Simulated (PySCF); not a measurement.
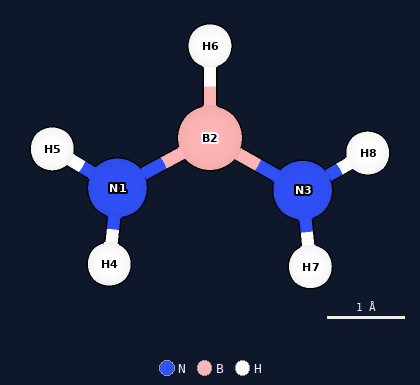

Figure 1. The structure as given in the input (ball-and-stick view, seen at a tilt; atoms are numbered from 1 in the order of the input). Bond lengths as drawn: B–H 1.21 Å, B–N 1.41 Å and H–N 1.01 Å.

**What a change does: excited-state calculation on BN2H5**

System: BN2H5 (diaminoborane), SMILES NBN.
Method of the first run: TDDFT HF/def2-SVPD, vertical, gas phase, core orbitals frozen in the response (PySCF 2.14.0).

The geometry comes from this level: PBE0-D3(BJ)/def2-SVP. Text and figures count atoms from 1; the logs count them from 0 in places.

**Input, the first run**
```
{"job": {"kind": "uv", "xc": "HF", "basis": "def2-SVPD", "ip": true}, "charge": 0, "multiplicity": 1}
N      1.249738    -0.263328     0.031466
B      0.032101     0.435492     0.177733
N     -1.221468    -0.110755    -0.172574
H      1.331796    -1.204435    -0.328106
H      2.133299     0.148750     0.289309
H      0.064820     1.562523     0.626423
H     -1.354089    -1.039966    -0.547645
H     -2.079846     0.404887    -0.053956
```

The first line tells a small driver script what to run in PySCF; the rest is the geometry in Å.

Command:
```bash
OMP_NUM_THREADS=1 python <driver script> task.json out
```

Hardware: 1 CPU thread, shared host.

**Output (the first run)**
```
final grid: 60056 points
cycle   1  E = -136.4548791152  dE =  2.659e-01  |g| = 3.300e-01  |ddm| = 3.118e+00
cycle   2  E = -136.4876747119  dE = -3.280e-02  |g| = 9.807e-02  |ddm| = 4.697e-01
cycle   3  E = -136.4904236714  dE = -2.749e-03  |g| = 4.148e-02  |ddm| = 1.631e-01
cycle   4  E = -136.4908940073  dE = -4.703e-04  |g| = 5.428e-03  |ddm| = 5.853e-02
cycle   5  E = -136.4909055135  dE = -1.151e-05  |g| = 1.353e-03  |ddm| = 1.331e-02
cycle   6  E = -136.4909063794  dE = -8.659e-07  |g| = 2.671e-04  |ddm| = 4.350e-03
cycle   7  E = -136.4909064323  dE = -5.292e-08  |g| = 5.320e-05  |ddm| = 1.159e-03
cycle   8  E = -136.4909064341  dE = -1.731e-09  |g| = 8.115e-06  |ddm| = 2.041e-04
cycle   9  E = -136.4909064341  dE = -4.343e-11  |g| = 1.827e-06  |ddm| = 2.694e-05
converged SCF energy = -136.4909064341

Static polarisability (au): isotropic 31.169, principal 25.283 32.036 36.188

Singlet excitations
state   eV       nm        f      main configurations
  1   7.3060    169.7   0.00000   H->L 0.75, H->L+2 0.10
  2   8.0599    153.8   0.08250   H->L+1 0.68, H-1->L 0.20
  3   8.6348    143.6   0.00001   H->L+2 0.67, H->L+3 0.10
  4   9.1347    135.7   0.22048   H->L+4 0.88
  5   9.4343    131.4   0.00028   H->L+5 0.46, H-1->L+2 0.26, H->L+7 0.11
  6   9.7776    126.8   0.00000   H->L+3 0.61, H-1->L+1 0.13, H->L 0.10
  7  10.2943    120.4   0.04399   H-2->L+4 0.81, H-2->L+8 0.12
  8  10.4438    118.7   0.06153   H-2->L 0.81
  9  10.4720    118.4   0.04325   H-1->L 0.69, H->L+1 0.19
 10  10.6062    116.9   0.00000   H->L+6 0.75, H->L+9 0.11

Triplet excitations (Tamm-Dancoff, eV): 6.8993 7.5131 7.5713 8.4221
Vertical ionisation energy (delta-SCF) = 8.4670 eV
```

The input of the second run differs as follows (lines with − go, lines with + come):
```diff
-"xc": "HF"
+"xc": "CAM-B3LYP"
```

How does the second run compare with the first run?

The total energies belong to different methods, so their difference says nothing on which is more stable or more accurate. The HOMO goes from −10.37 to −8.40 eV. The LUMO goes from 2.19 to 1.08 eV. The dipole moment goes from 1.27 to 1.36 D. The lowest excitation goes from 7.31 to 6.26 eV. The strongest computed line goes from 9.13 to 7.83 eV (the strongest in each run, whichever transition that is). The method changes from HF to CAM-B3LYP. The SCF takes 11 iterations against 9.

**Output (the second run)**
```
coarse grid: 6312 points
cycle   1  E = -137.2323844750  dE =  1.809e-01  |g| = 4.393e-01  |ddm| = 3.999e+00
cycle   2  E = -137.2359424154  dE = -3.558e-03  |g| = 4.519e-01  |ddm| = 7.928e-01
cycle   3  E = -137.2790133665  dE = -4.307e-02  |g| = 2.901e-02  |ddm| = 3.646e-01
cycle   4  E = -137.2792222542  dE = -2.089e-04  |g| = 1.248e-02  |ddm| = 5.483e-02
cycle   5  E = -137.2792632312  dE = -4.098e-05  |g| = 1.425e-03  |ddm| = 2.331e-02
cycle   6  E = -137.2792639999  dE = -7.688e-07  |g| = 2.507e-04  |ddm| = 4.116e-03
final grid: 60056 points
cycle   7  E = -137.2943024597  dE = -1.262e-05  |g| = 4.181e-03  |ddm| = 2.964e-02
cycle   8  E = -137.2943017904  dE =  6.693e-07  |g| = 4.717e-03  |ddm| = 7.735e-03
cycle   9  E = -137.2943062979  dE = -4.507e-06  |g| = 9.781e-05  |ddm| = 3.462e-03
cycle  10  E = -137.2943063039  dE = -6.013e-09  |g| = 2.542e-05  |ddm| = 3.900e-04
cycle  11  E = -137.2943063042  dE = -2.346e-10  |g| = 8.496e-06  |ddm| = 5.853e-05
converged SCF energy = -137.2943063042

Static polarisability (au): isotropic 34.145, principal 27.377 34.542 40.517

Singlet excitations
state   eV       nm        f      main configurations
  1   6.2636    197.9   0.00000   H->L 0.93
  2   7.1433    173.6   0.06744   H->L+1 0.84, H-1->L 0.13
  3   7.5639    163.9   0.00002   H->L+2 0.90
  4   7.8341    158.3   0.19794   H->L+3 0.97
  5   8.5864    144.4   0.01920   H-1->L 0.43, H->L+5 0.29, H-1->L+2 0.16
  6   8.6743    142.9   0.01478   H->L+5 0.42, H-1->L 0.40
  7   8.7241    142.1   0.00000   H->L+4 0.76, H-1->L+1 0.16
  8   8.9703    138.2   0.00570   H-2->L 0.93
  9   9.2373    134.2   0.00000   H->L+6 0.88
 10   9.3655    132.4   0.03234   H-2->L+3 0.95

Triplet excitations (Tamm-Dancoff, eV): 6.0323 6.5648 6.7935 7.4411
Vertical ionisation energy (delta-SCF) = 9.4606 eV
```

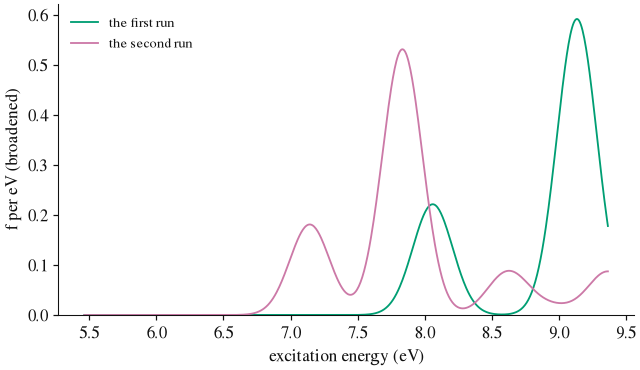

Figure 2. Absorption of the two runs from their computed states, each broadened by a Gaussian of 0.35 eV full width; the range ends where the shorter list of states ends.

**The two runs side by side**

```tsv
quantity	the first run	the second run
outcome	converged	converged
total energy (hartree)	−136.490906	−137.294306
HOMO (eV)	−10.37	−8.40
LUMO (eV)	2.19	1.08
dipole moment (D)	1.27	1.36
lowest excitation (eV)	7.31	6.26
SCF iterations	9	11
strongest computed line (eV)	9.13	7.83
basis functions	100	100
wall time (shared host)	1.5 s	8 s
```

Hardware for the timed runs behind this: one thread of Arm Neoverse V1. The machines were shared with other jobs.
